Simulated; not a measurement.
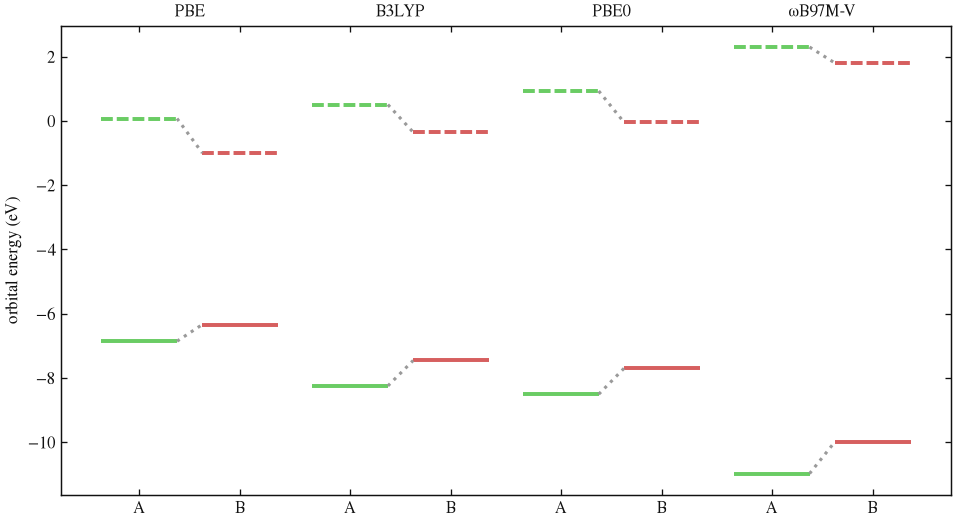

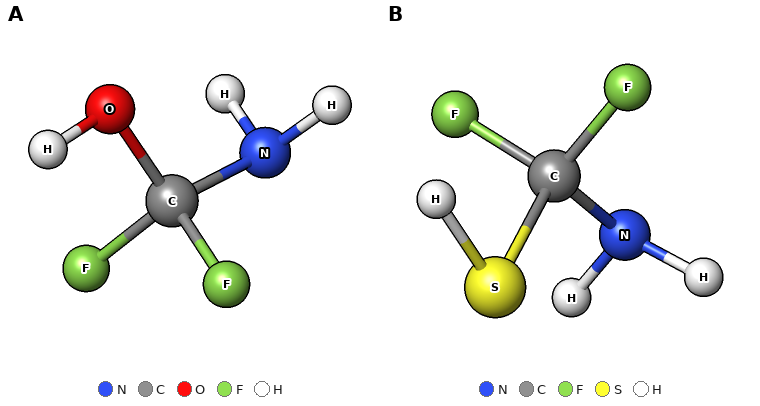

One change: A, CH₃F₂NO (SMILES NC(O)(F)F), becomes B, CH₃F₂NS (SMILES NC(F)(F)S). OH on C is replaced by SH. HOMO (solid) and LUMO (dashed) computed in def2-TZVPP at PBE0-D4/def2-TZVP geometries, both minima by their frequencies, gas phase. Empty levels above zero depend strongly on the basis.

Q: What does the change do to HOMO and LUMO?

A: PBE: the HOMO rises by 0.52 eV, the LUMO falls by 1.07 eV, and the separation goes from 6.93 to 5.34 eV. B3LYP: the HOMO rises by 0.79 eV, the LUMO falls by 0.86 eV, and the separation goes from 8.76 to 7.10 eV. PBE0: the HOMO rises by 0.81 eV, the LUMO falls by 0.97 eV, and the separation goes from 9.44 to 7.66 eV. ωB97M-V: the HOMO rises by 0.99 eV, the LUMO falls by 0.50 eV, and the separation goes from 13.28 to 11.79 eV.

Q: Do the functionals agree on the effect?

A: They agree on the direction for both levels; the HOMO shift lies between 0.52 and 0.99 eV and the LUMO shift between −1.07 and −0.50 eV, while the separations themselves differ by up to 6.5 eV between functionals.
